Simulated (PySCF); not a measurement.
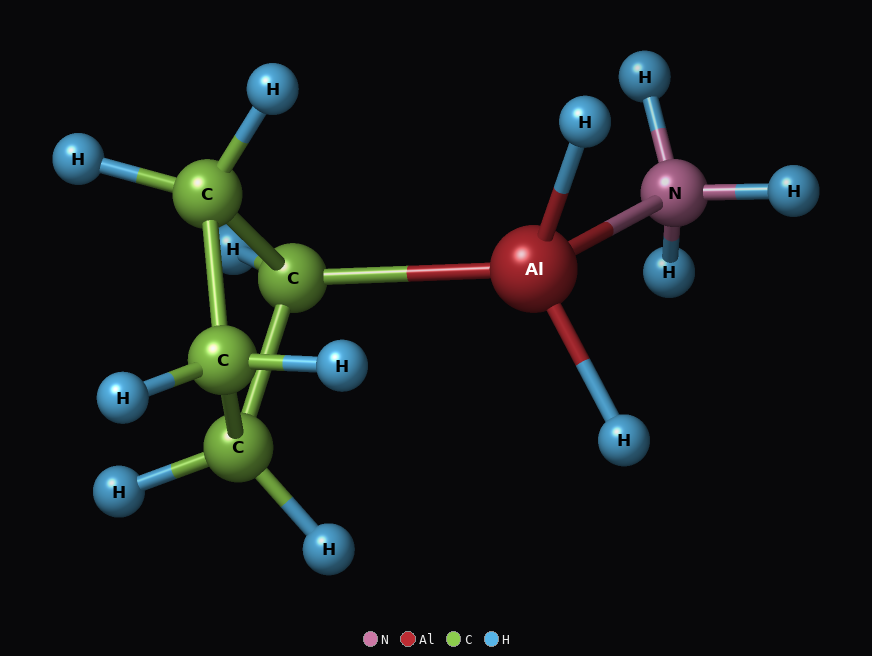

The computed structure is the end point of a GFN2-xTB optimisation. No frequency run is at hand to confirm it as a minimum. Method: ωB97X-D/def2-SVPD, gas phase (PySCF 2.14.0). Excitations: vertical, linear response.

Predict the main results.

The species is C4H12AlN (`[NH3+][AlH2-][CH]1CCC1`).
- dipole moment: 5.12 D
- HOMO energy (Kohn–Sham orbital): −8.23 eV
- LUMO energy (Kohn–Sham orbital): 1.12 eV
- HOMO–LUMO gap: 9.35 eV
- mean static polarisability: 85.1 bohr³
- lowest vertical singlet excitation: 5.71 eV
- its oscillator strength: 0.005
- brightest of the 8 lowest singlets: 7.57 eV
- its oscillator strength: 0.13

The geometry is semi-empirical. Around Al such bond lengths and angles can be off by a tenth of an ångström or more and by several degrees, and values that hang on the shape move with them.

The TDDFT wB97X-D/def2-SVPD run behind this (18 atoms in its input) needed 36 s on one thread of Arm Neoverse V2, with a peak memory of 0.91 GiB. The host was shared, so the time is rough.
